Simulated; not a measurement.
**1T-CrSTe monolayer in a perpendicular field**

Wanted: the out-of-plane response of the 1T-CrSTe monolayer. A positive field points along +c.

Main program and level: unnamed code; plane-wave DFT, LDA+U, built-in PAW.

## Step 1: Set-up

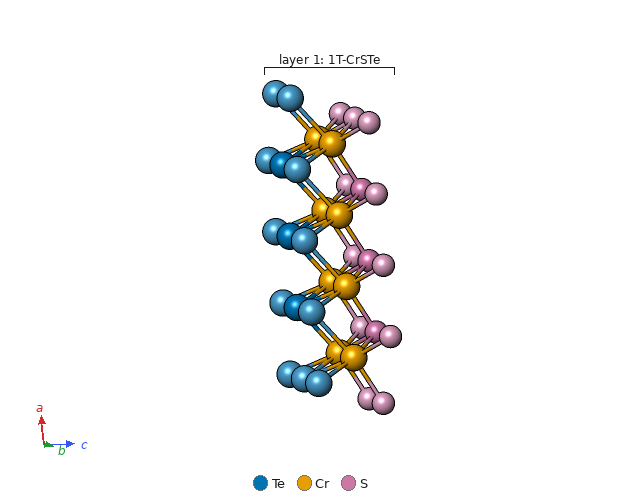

Start, viewed from the side, with the c axis across the page; tellurium blue, chromium orange, sulfur pink. 3×1×1 cells are drawn. Some periodic images of atoms are drawn too.

The cell holds 3 atoms: 1 Te, 1 Cr and 1 S. Cell: a = 3.365 Å, b = 3.365 Å, c = 37.174 Å, α = 90.0°, β = 90.0°, γ = 120.0°. Vacuum lies along c.

## Step 2: Relaxation

The starting cell is a guess, so the in-plane lattice and the atoms are relaxed first, with the slab cut off from its images along the normal.

The input, input.yaml:

```yaml
crystal:
  lattice:
    - [3.365, 0.0, 0.0]
    - [-1.6825, 2.9141754837, 0.0]
    - [0.0, 0.0, 37.1736110956]
  atoms:
    - { symbol: Te, position: [0.6666666667, 0.3333333333, 0.4586586962] }
    - { symbol: Cr, position: [0.0, 0.0, 0.507180115], spin: 3.0 }
    - { symbol: S, position: [0.3333333333, 0.6666666667, 0.5413413038] }
  periodic: [true, true, false]
magnetization:
  spin_polarized: true
kpoints:
  mp_grid: { grid: [12, 12, 1] }
hamiltonian:
  xc: lda
  hubbard: { sites: [{ species: Cr, l: d, u_eff: 4.0 }] }
scf:
  occupations: { method: fermi_dirac, width: 0.05 }
  convergence: { dr2_threshold: 1.0e-09 }
relax:
  f_tol: 0.004
  max_steps: 90
  cell: {}
output:
  write_potential: true
  write_density: true
  volumetric_format: npy
```

Launch:

```console
$ dft run input.yaml --threads 4 --pin off --max-ram 6144MiB --backend cpu --events-out ev --progress --plain --runs-dir out
```

Numbers of over 12 decimals in the logs are rounded to 6 here.

The program printed:

```text
Warning: relax.cell: scf.convergence.dr2_threshold = 1e-9 eV is looser than the 1.7552142292e-10 eV advised for a relaxation that steers and ends on the stress (1e-10 eV for each atom of the cell: 3, times the square of relax.cell.stress_2d_tol = 0.05 N/m over 13.1 Å (the atoms' height at the walk's start and 5 Å past either face), 3.824e-2 GPa, over a crystal's default 0.05). What an SCF threshold leaves in a stress goes as its square root, and in the free energy as the threshold itself, and one threshold admits the most on a small cell: [figures from the program's tests cut] Set scf.convergence.dr2_threshold to 1.7552142292e-10 eV or tighter. [rest of the remark cut]
Te: projections on atomic orbitals take those of the free atom [Kr] 4d10 5s2 5p4, of charge +0.00 (hamiltonian.pseudopotentials.projection_atoms); the dataset's partial waves leave at most 7.8e-6 of an orbital's norm unspanned inside its sphere
Cr: projections on atomic orbitals take those of the free atom [Ne] 3s2 3p6 3d5 4s1, of charge +0.00 (hamiltonian.pseudopotentials.projection_atoms); the dataset's partial waves leave at most 7.0e-7 of an orbital's norm unspanned inside its sphere
S: projections on atomic orbitals take those of the free atom [Ne] 3s2 3p4, of charge +0.00 (hamiltonian.pseudopotentials.projection_atoms); the dataset's partial waves leave at most 1.6e-7 of an orbital's norm unspanned inside its sphere
Engine: dft, aarch64-unknown-linux-gnu
Pseudopotentials: kind: paw
Pseudopotential: Te, paw, valence charge 16, recommended cutoff 420 eV (normal), Te.paw
Pseudopotential: Cr, paw, valence charge 14, recommended cutoff 420 eV (normal), Cr.paw
Pseudopotential: S, paw, valence charge 6, recommended cutoff 420 eV (normal), S.paw
Functional definition: SPW92
  exchange = slater_x
  correlation = pw_c
Crystal: 3 atoms, lattice volume = 364.532 Å³
Basis set: ecut = 420 eV, 7193 PW (Γ)
Bands: 24, of which v1, the nominal top of the filled ones, is band 18 counted from 1 (17 counted from 0)
Symmetry: 6 space group operations
Space group: P3m1 (ITA 156), of the structure as read, at distance tolerance 7.1e-5 Å
Magnetic group: BNS 156.49 (UNI 1279), of the structure as read, at distance tolerance 7.1e-5 Å
k-points: 19 of 144 (time reversal used)
Non-local potential: Te, projectors of the file, l = 0: 2, l = 1: 2, l = 2: 2, l = 3: 2
Non-local potential: Cr, projectors of the file, l = 0: 3, l = 1: 2, l = 2: 3, l = 3: 1
Non-local potential: S, projectors of the file, l = 0: 2, l = 1: 2, l = 2: 2
PAW form: soft (Blöchl's): semilocal exchange-correlation on the pseudo side does not see the compensation charge
PAW frozen core: Te, regenerated for the run's functional, and the local potential with it (the file was generated under x = pbe(κ = 0.804, μ = 0.219515), c = pbe(β = 0.066725))
PAW frozen core: Cr, regenerated for the run's functional, and the local potential with it (the file was generated under x = pbe(κ = 0.804, μ = 0.219515), c = pbe(β = 0.066725))
PAW frozen core: S, regenerated for the run's functional, and the local potential with it (the file was generated under x = pbe(κ = 0.804, μ = 0.219515), c = pbe(β = 0.066725))
PAW one-centre angular grid: Te, 590 points (default); XC on 64 Gauss nodes
PAW one-centre angular grid: Cr, 590 points (default); XC on 64 Gauss nodes
PAW one-centre angular grid: S, 110 points (default); XC on 64 Gauss nodes
Initial density: superposition of atomic densities (neutral atoms: chi_scale 0, normalization atom)
Starting moments: Σ|m| = 3 μB on 1 of 3 sites
Initial wavefunctions: pseudopotential atomic-orbital guess
Functional: x = slater, c = lda
SCF iter   1: F=—  HF=-11018.835176 eV  |F-HF|=—  |Δ(HF+E_count)|=         —  Δρ=2.40e-2 (↑2.31e-2 ↓2.40e-2)  dr2=9.62e0  dr2_m=8.43e-2  M=2.535 μB ∫|m|=3.232 μB  β_m=1.00  ethr=3.10e-3  ⟨swp⟩=18.3  Hψ=8585  notcnv=0
preconditioner: auto → none  [metal: Δε(μ)=0.012 eV  Ē_g=9.223 eV  σ=0.050 eV  W_gap=0.06  n_scr=20 (ndim 8)  ℏωp=8.3 eV  f_vac=0.800  D(μ)=2.35/eV (n_scr^D=12)  sad-step TF]
SCF iter   2: F=—  HF=-11017.717228 eV  |F-HF|=—  |Δ(HF+E_count)|=    1.12e0  Δρ=1.59e-2 (↑1.59e-2 ↓1.01e-2)  dr2=2.48e0  dr2_m=4.64e-1  M=2.828 μB ∫|m|=3.795 μB  β_m=1.00  ethr=3.10e-3  ⟨swp⟩=4.4  Hψ=2639  notcnv=0  defer=39
SCF iter   3: F=—  HF=-11018.547118 eV  |F-HF|=—  |Δ(HF+E_count)|=   8.30e-1  Δρ=1.12e-2 (↑1.12e-2 ↓6.05e-3)  dr2=1.44e1  dr2_m=5.42e-2  M=2.370 μB ∫|m|=3.837 μB  β_m=0.30  ethr=3.10e-3  ⟨swp⟩=6.2  Hψ=3228  notcnv=0  defer=34
SCF iter   4: F=—  HF=-11017.656607 eV  |F-HF|=—  |Δ(HF+E_count)|=   8.91e-1  Δρ=4.05e-3 (↑4.05e-3 ↓3.51e-3)  dr2=4.47e-1  dr2_m=2.45e-3  M=2.772 μB ∫|m|=3.789 μB  β_m=1.00  ethr=3.10e-3  ⟨swp⟩=4.8  Hψ=2045  notcnv=0  defer=32
SCF iter   5: F=—  HF=-11017.649702 eV  |F-HF|=—  |Δ(HF+E_count)|=   6.91e-3  Δρ=1.91e-3 (↑1.91e-3 ↓1.87e-3)  dr2=2.27e-2  dr2_m=1.43e-3  M=2.760 μB ∫|m|=3.820 μB  β_m=1.00  ethr=1.24e-3  ⟨swp⟩=3.1  Hψ=1703  notcnv=0  defer=36
SCF iter   6: F=—  HF=-11017.673016 eV  |F-HF|=—  |Δ(HF+E_count)|=   2.33e-2  Δρ=1.14e-3 (↑1.14e-3 ↓4.43e-4)  dr2=1.55e-2  dr2_m=6.20e-4  M=2.759 μB ∫|m|=3.843 μB  β_m=1.00  ethr=6.31e-5  ⟨swp⟩=3.4  Hψ=2170  notcnv=0  defer=38
SCF iter   7: F=—  HF=-11017.689530 eV  |F-HF|=—  |Δ(HF+E_count)|=   1.65e-2  Δρ=3.84e-4 (↑3.84e-4 ↓1.95e-4)  dr2=5.03e-3  dr2_m=6.99e-5  M=2.771 μB ∫|m|=3.832 μB  β_m=0.30  ethr=4.31e-5  ⟨swp⟩=3.3  Hψ=1713  notcnv=0  defer=37
SCF iter   8: F=—  HF=-11017.699375 eV  |F-HF|=—  |Δ(HF+E_count)|=   9.84e-3  Δρ=2.83e-4 (↑2.83e-4 ↓1.74e-4)  dr2=9.78e-4  dr2_m=5.15e-5  M=2.769 μB ∫|m|=3.833 μB  β_m=1.00  ethr=1.40e-5  ⟨swp⟩=2.9  Hψ=1400  notcnv=0  defer=37
SCF iter   9: F=—  HF=-11017.704649 eV  |F-HF|=—  |Δ(HF+E_count)|=   5.27e-3  Δρ=1.10e-4 (↑1.10e-4 ↓5.35e-5)  dr2=8.58e-5  dr2_m=1.44e-5  M=2.772 μB ∫|m|=3.826 μB  β_m=0.30  ethr=2.72e-6  ⟨swp⟩=2.7  Hψ=1628  notcnv=0  defer=37
SCF iter  10: F=—  HF=-11017.707614 eV  |F-HF|=—  |Δ(HF+E_count)|=   2.96e-3  Δρ=9.93e-5 (↑9.93e-5 ↓6.70e-5)  dr2=6.17e-6  dr2_m=2.06e-5  M=2.773 μB ∫|m|=3.822 μB  β_m=0.30  ethr=2.38e-7  ⟨swp⟩=3.0  Hψ=1800  notcnv=0  defer=37
SCF iter  11: F=—  HF=-11017.709228 eV  |F-HF|=—  |Δ(HF+E_count)|=   1.61e-3  Δρ=1.02e-4 (↑1.02e-4 ↓7.61e-5)  dr2=4.89e-6  dr2_m=2.59e-5  M=2.774 μB ∫|m|=3.819 μB  β_m=0.30  ethr=1.71e-8  ⟨swp⟩=3.6  Hψ=2016  notcnv=0  defer=37
Mixer restart at iter 11: flushing history
[...]
SCF iter   7: F=—  HF=-11017.829502 eV  |F-HF|=—  |Δ(HF+E_count)|=   1.75e-2  Δρ=2.32e-4 (↑2.32e-4 ↓1.23e-4)  dr2=7.98e-4  dr2_m=4.11e-5  M=2.889 μB ∫|m|=3.982 μB  β_m=0.30  ethr=1.50e-5  ⟨swp⟩=3.6  Hψ=2038  notcnv=0  defer=32
Mixer restart at iter 7: flushing history
spin-set hold released at iteration 7 (site moments contracting): the magnetisation degrees of freedom join the quasi-Newton model from the next iteration; the mixer history was flushed
SCF iter   8: F=—  HF=-11017.839686 eV  |F-HF|=—  |Δ(HF+E_count)|=   1.02e-2  Δρ=2.09e-4 (↑2.09e-4 ↓1.66e-4)  dr2=3.10e-3  dr2_m=3.13e-5  M=2.887 μB ∫|m|=3.979 μB  β_m=0.55  ethr=2.22e-6  ⟨swp⟩=3.3  Hψ=1597  notcnv=0  defer=32
SCF iter   9: F=—  HF=-11017.855348 eV  |F-HF|=—  |Δ(HF+E_count)|=   1.57e-2  Δρ=7.81e-4 (↑7.81e-4 ↓4.04e-4)  dr2=9.14e-2  dr2_m=2.32e-4  M=2.902 μB ∫|m|=3.976 μB  β_m=0.25  ethr=2.22e-6  ⟨swp⟩=4.1  Hψ=2395  notcnv=0  defer=32  recentre
SCF iter  10: F=—  HF=-11017.849031 eV  |F-HF|=—  |Δ(HF+E_count)|=   6.32e-3  Δρ=4.98e-4 (↑4.98e-4 ↓9.90e-5)  dr2=2.52e-3  dr2_m=1.65e-4  M=2.888 μB ∫|m|=3.964 μB  β_m=0.27  ethr=2.22e-6  ⟨swp⟩=3.6  Hψ=2328  notcnv=0  defer=35
SCF iter  11: F=—  HF=-11017.850727 eV  |F-HF|=—  |Δ(HF+E_count)|=   1.70e-3  Δρ=2.02e-4 (↑2.02e-4 ↓9.34e-5)  dr2=4.89e-5  dr2_m=6.98e-5  M=2.889 μB ∫|m|=3.964 μB  β_m=0.64  ethr=2.22e-6  ⟨swp⟩=2.8  Hψ=1540  notcnv=0  defer=33
SCF iter  12: F=—  HF=-11017.850933 eV  |F-HF|=—  |Δ(HF+E_count)|=   2.06e-4  Δρ=1.70e-4 (↑1.70e-4 ↓6.02e-5)  dr2=1.00e-4  dr2_m=4.36e-5  M=2.889 μB ∫|m|=3.955 μB  β_m=0.82  ethr=1.36e-7  ⟨swp⟩=3.3  Hψ=1815  notcnv=0  defer=33
SCF iter  13: F=—  HF=-11017.851018 eV  |F-HF|=—  |Δ(HF+E_count)|=   8.52e-5  Δρ=9.21e-5 (↑9.21e-5 ↓2.17e-5)  dr2=3.74e-5  dr2_m=8.09e-6  M=2.889 μB ∫|m|=3.945 μB  β_m=0.76  ethr=1.36e-7  ⟨swp⟩=3.2  Hψ=1684  notcnv=0  defer=33
SCF iter  14: F=—  HF=-11017.851015 eV  |F-HF|=—  |Δ(HF+E_count)|=   2.51e-6  Δρ=1.92e-5 (↑1.51e-5 ↓1.92e-5)  dr2=1.35e-5  dr2_m=2.00e-7  M=2.889 μB ∫|m|=3.944 μB  β_m=0.65  ethr=1.04e-7  ⟨swp⟩=2.8  Hψ=1731  notcnv=0  defer=33
SCF iter  15: F=—  HF=-11017.851012 eV  |F-HF|=—  |Δ(HF+E_count)|=   3.07e-6  Δρ=1.08e-5 (↑1.08e-5 ↓6.55e-6)  dr2=5.56e-7  dr2_m=2.05e-7  M=2.889 μB ∫|m|=3.943 μB  β_m=0.61  ethr=3.76e-8  ⟨swp⟩=3.7  Hψ=1963  notcnv=0  defer=33
SCF iter  16: F=—  HF=-11017.851012 eV  |F-HF|=—  |Δ(HF+E_count)|=   5.45e-8  Δρ=1.70e-6 (↑1.29e-6 ↓1.70e-6)  dr2=3.73e-8  dr2_m=3.24e-9  M=2.889 μB ∫|m|=3.943 μB  β_m=0.56  ethr=1.54e-9  ⟨swp⟩=3.4  Hψ=1901  notcnv=0  defer=33
SCF iter  17: F=—  HF=-11017.851012 eV  |F-HF|=—  |Δ(HF+E_count)|=   3.26e-9  Δρ=4.64e-7 (↑4.64e-7 ↓4.62e-7)  dr2=2.27e-9  dr2_m=2.85e-10  M=2.889 μB ∫|m|=3.943 μB  β_m=0.69  ethr=1.04e-10  ⟨swp⟩=3.3  Hψ=1586  notcnv=0  defer=33
SCF iter  18: F=—  HF=-11017.851012 eV  |F-HF|=—  |Δ(HF+E_count)|=  7.29e-10  Δρ=3.25e-7 (↑3.25e-7 ↓1.84e-7)  dr2=3.17e-9  dr2_m=5.99e-11  M=2.889 μB ∫|m|=3.943 μB  β_m=0.63  ethr=2.78e-12  ⟨swp⟩=3.8  Hψ=2160  notcnv=0
SCF iter  19: F=—  HF=-11017.851012 eV  |F-HF|=—  |Δ(HF+E_count)|=  3.55e-10  Δρ=3.46e-7 (↑3.46e-7 ↓1.40e-7)  dr2=7.46e-9  dr2_m=7.58e-11  M=2.889 μB ∫|m|=3.943 μB  β_m=0.42  ethr=6.30e-12  ⟨swp⟩=2.3  Hψ=1181  notcnv=0  defer=33
SCF iter  20: F=—  HF=-11017.851012 eV  |F-HF|=—  |Δ(HF+E_count)|=  4.93e-10  Δρ=1.72e-7 (↑1.72e-7 ↓7.45e-8)  dr2=1.00e-9  dr2_m=1.56e-11  M=2.889 μB ∫|m|=3.943 μB  β_m=0.37  ethr=2.78e-12  ⟨swp⟩=1.9  Hψ=2429  notcnv=0
iter 21 did not close the SCF: its close was put off for the exchange–correlation potential of the local minority spin (scf_convergence_deferred on its scf_iter line)
SCF iter  21: F=-11017.851012 eV  HF=-11017.851012 eV  |F-HF|=1.55e-10  |Δ(HF+E_count)|=  1.47e-10  Δρ=4.82e-8 (↑4.82e-8 ↓3.51e-8)  dr2=9.20e-11  dr2_m=2.54e-12  M=2.889 μB ∫|m|=3.943 μB  β_m=0.58  ethr=2.78e-12  ⟨swp⟩=2.0  Hψ=1214  notcnv=0
SCF iter  22: F=-11017.851012 eV  HF=-11017.851012 eV  |F-HF|=8.37e-11  |Δ(HF+E_count)|=   5.77e-9  Δρ=2.66e-8 (↑2.66e-8 ↓1.34e-8)  dr2=8.15e-12  dr2_m=4.72e-13  M=2.889 μB ∫|m|=3.943 μB  ethr=1.00e-12  ⟨swp⟩=1.7  Hψ=2439  notcnv=0
SCF 1 converged in 22 iterations: F = -11017.851012 eV  dr2 = 8.15e-12
a single-point calculation of the run's input, under the relaxation's own `scf.mixing.negative_modes` where the relaxation goes by `scf.lower_state_search: light` itself or types `scf.max_iter`, was made at the relaxed geometry, from the atoms, in 22 SCF iterations in all. It converged -0.0 meV from the relaxation's final energy, with moments (-0.13, 2.94, -0.25 Bohr magnetons, atom by atom), which does not count as lower, and the relaxation's result stands. No further magnetic order was relaxed to its end, and one can end lower (see `relax.adjacent_minimum`).
SCF converged after 10 iterations
an eigenvalue changed by more than its tolerance at an iteration that met the thresholds in force, so the SCF went on 2 times, its first undamped step at iteration 8: the last check found none over its tolerance
Magnetization: 2.8888 μB (19.4444 up, 16.5556 down)
Absolute magnetization: 3.9438 μB (∫|ρ↑−ρ↓|, with the PAW one-centre terms)
Spin contamination: 0.3532 ħ² per cell (⟨S²⟩ above its minimum at these occupations)
Per-site moments (μB) at R_I (Å): [(-0.126786, 1.158541), (2.937871, 0.954147), (-0.247902, 0.954147)]
Free energy (F): -11017.851012 eV
Harris-Foulkes:  -11017.851012 eV  (|F-HF|=1.64e-10)
Internal energy: -11017.845097 eV  (E = F + TS)
E sigma→0 (E₀):  -11017.848054 eV
Entropy (-TS):   -0.005915 eV (-1.972 meV/atom)
Fermi energy:    -5.555183 eV
--- Per-component energies (eV) ---
  E_band       = -1048.702494
  E_kinetic    = 631.742630
  E_local      = -94106.008989  (includes V_loc(G=0)·N_el)
  E_nonlocal   = -187.385523
  E_hartree    = 46809.485624
  E_xc         = -357.457472
  E_vxc        = -368.765171  (∫ρ·V_xc dr)
  E_hubbard    = 2.276674  (on-site DFT+U / exact-exchange correction)
  E_vhub       = -5.191196  (the Hubbard potential's part of the band-sum identity)
  E_paw        = -6222.829429  (= ΣΔE_a)
  E_vpaw       = -632.065388  (= ΣTr[D̂ρ^β])
  E_aug_tail   = 0.000160  (compensation charges beyond the density's cutoff)
  E_ewald      = 42411.134245
  E_core_change = 1.196983  (= ΣΔE_core)
  E_smearing   = -0.005915  (= −TS)
  E_closure    = 0.000000  (closes the sum)
  Σ components = -11017.851012   (vs F -11017.851012, Δ=0.00e0)
--- Forces (eV/Å), atoms counted from 1 ---
  atom   1  Te    -0.00000000    -0.00000000    -0.00148273
  atom   2  Cr     0.00000000    -0.00000000     0.00201102
  atom   3  S      0.00000000    -0.00000000    -0.00149911
  max |Σ_I F_I| component: 9.71e-4 eV/Å
--- 2D stress c σ (N/m, compression-positive) ---
       -0.005502       0.000000       0.000000
       -0.000000      -0.005502       0.000000
        0.000000       0.000000      -0.000000
  P = ½ c Tr σ = -0.0055 N/m
--- Band table (eV; the first three rows and the last of 38) ---
  k-point 0 ↑: bands = [... 14 lower, -8.8541, -8.2158, -8.2158, -6.2188, -3.9674, -3.9674, -2.3607, -2.3607, ... 2 higher]
  k-point 1 ↑: bands = [... 14 lower, -8.8418, -8.2581, -8.1623, -6.2402, -4.3441, -4.0533, -3.0470, -2.5330, ... 2 higher]
  k-point 2 ↑: bands = [... 14 lower, -8.8700, -8.3572, -8.1045, -6.4140, -5.2328, -4.3346, -4.0715, -2.8776, ... 2 higher]
  k-point 18 ↓: bands = [... 14 lower, -8.7974, -7.4980, -7.2742, -2.8695, -2.4277, -2.0094, -1.3410, -1.0971, ... 2 higher]
  the weakly bound empty levels are not read free of the cell's end (hubbard_term)
--- Relaxed structure (5 steps of the walk, 5 accepted, 1 SCFs on fresh bases) ---
  F+E_penalty+E_count = -11017.85101210 eV   max|allowed force component| = 2.335e-3 eV/Å   (the final SCF, on the basis selected at the relaxed cell)
  cell:  # Å, volume = 369.8392 Å³
    - [3.389407, 0, 0]
    - [-1.694704, 2.935313, 0]
    - [0, 0, 37.1736110956]
  atoms:
    - { symbol: Te, position: [0.666667, 0.333333, 0.455204] }
    - { symbol: Cr, position: [1.814861484022468e-18, 0, 0.509400] }
    - { symbol: S, position: [0.333333, 0.666667, 0.542576] }
```

Wall time 74 s (4 threads of Arm Neoverse V2, shared host); peak memory 0.89 GiB; 4.8 min of CPU time.

Relaxation path:

| step | energy less that of the first step (eV) | largest force component (eV/Å) | volume (Å³) |
| --- | --- | --- | --- |
| 1 | 0.0000 | 1.3666 | 364.53 |
| 2 | -0.1280 | 0.3010 | 370.83 |
| 3 | -0.1387 | 0.0577 | 370.64 |
| 4 | -0.1393 | 0.0131 | 370.03 |
| 5 | -0.1393 | 0.0023 | 369.84 |
| 6* | -0.1396 | 0.0023 | 369.84 |
| 6* | -0.1396 | 0.0023 | 369.84 |

Relaxation steps marked * repeat the geometry before them on a plane-wave basis chosen anew for their cell, so energy and pressure can jump there.

Forces are held to the 6 operations that the run works with; a distortion that breaks them can't arise in this run.

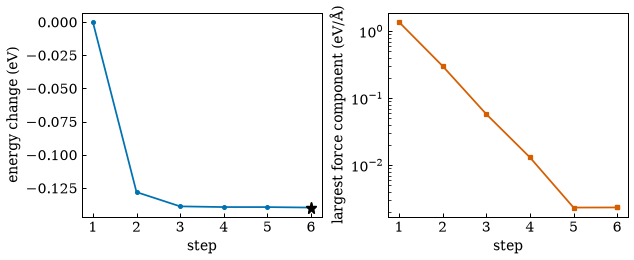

Energy and largest force along the relaxation. Stars mark steps on a basis chosen anew.

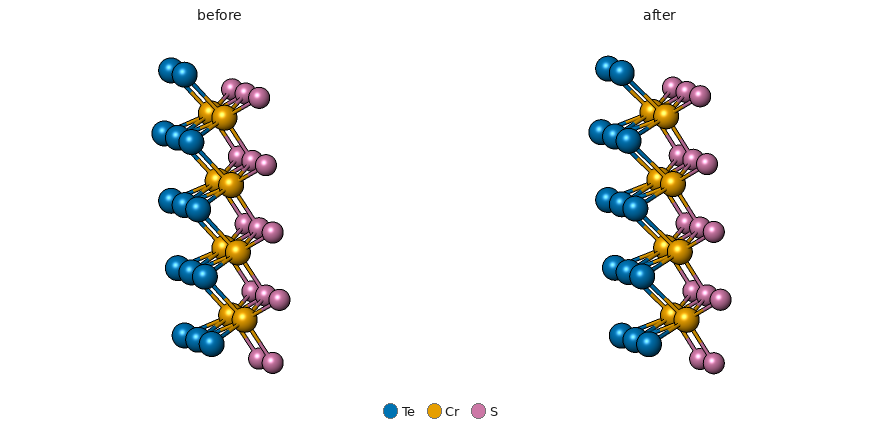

The structure before and after the relaxation, drawn at the same scale.

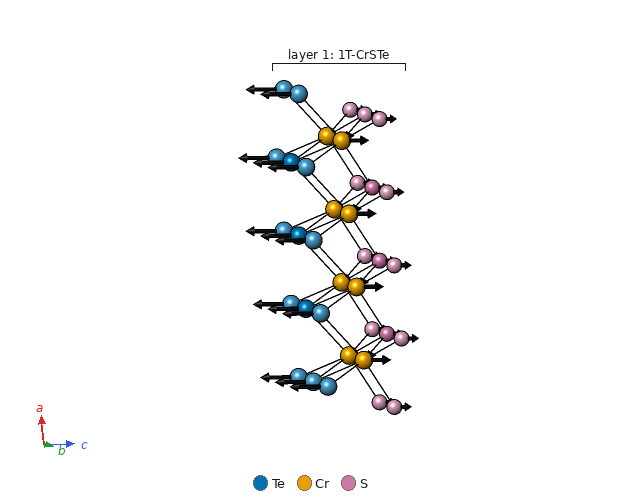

Displacements in the relaxation, exaggerated, measured against the changing cell; the longest in the cell stands for 0.13 Å. 3×1×1 cells are drawn. Some periodic images of atoms are drawn too.

| cell as run | before | after | change |
| --- | --- | --- | --- |
| a (Å) | 3.365 | 3.389 | +0.7 % |
| b (Å) | 3.365 | 3.389 | +0.7 % |

The atoms that moved most (Å, along periodic axes as changes of fractional coordinates times the final cell, across vacuum about the mean position):

| atom | dx | dy | dz | length |
| --- | --- | --- | --- | --- |
| Te1 | 0.000 | 0.000 | -0.128 | 0.128 |
| Cr2 | 0.000 | 0.000 | 0.083 | 0.083 |
| S3 | 0.000 | 0.000 | 0.046 | 0.046 |

Final coordinates:

```cif
data_structure
_symmetry_space_group_name_H-M 'P 1'
_symmetry_Int_Tables_number 1
_cell_length_a 3.3894
_cell_length_b 3.3894
_cell_length_c 37.1736
_cell_angle_alpha 90.000
_cell_angle_beta 90.000
_cell_angle_gamma 120.000
_cell_volume 369.84
loop_
_atom_site_label
_atom_site_type_symbol
_atom_site_fract_x
_atom_site_fract_y
_atom_site_fract_z
_atom_site_occupancy
Te1 Te 0.66667 0.33333 0.45520 1
Cr2 Cr 0.00000 0.00000 0.50940 1
S3 S 0.33333 0.66667 0.54258 1
```

Numbers from this step:

```
energy at zero smearing : -11017.8481 eV
total moment            : 2.889 μB
site moments            : -0.1268, 2.938, -0.2479 μB
```

Site moment by atom:

| atom | site moment (μB) |
| --- | --- |
| Te1 | -0.13 |
| Cr2 | 2.94 |
| S3 | -0.25 |

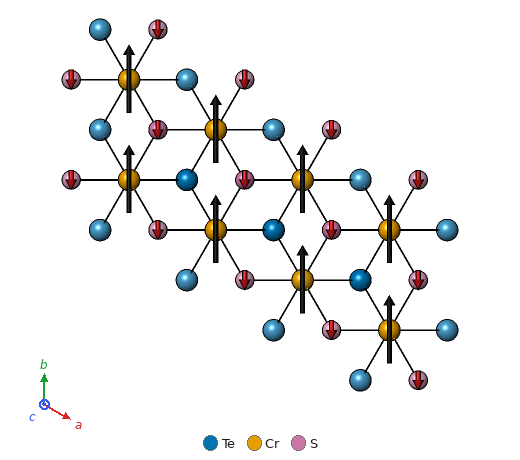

Site moment as arrows, the longest 2.94 μB. Up and down stand for the sign. Arrows give size and sign along the axis of quantisation, drawn up and down the page. Each arrow also spans its atom, so small moments look longer than they are. The two directions have two colours. 3×1×1 cells are drawn. Some periodic images of atoms are drawn too.

The lattice constant a goes from 3.365 to 3.389 Å.

(Continued in part 2 of 3.)

[Logs are printed without paths, hosts, clocks, repeated set-up lines and the standing remarks that a program may print on its own settings, such as how far it seeks lower states.]

[Hosts, paths, dates, database ids (printed as entryN), source tags and the programs' standing remarks are cut or masked in the printed files.]

[Maps of the electrostatic potential energy from the program leave out the sawtooth potential of an applied field or a dipole correction, so their vacuum need not be flat; planar profiles and work functions include it.]
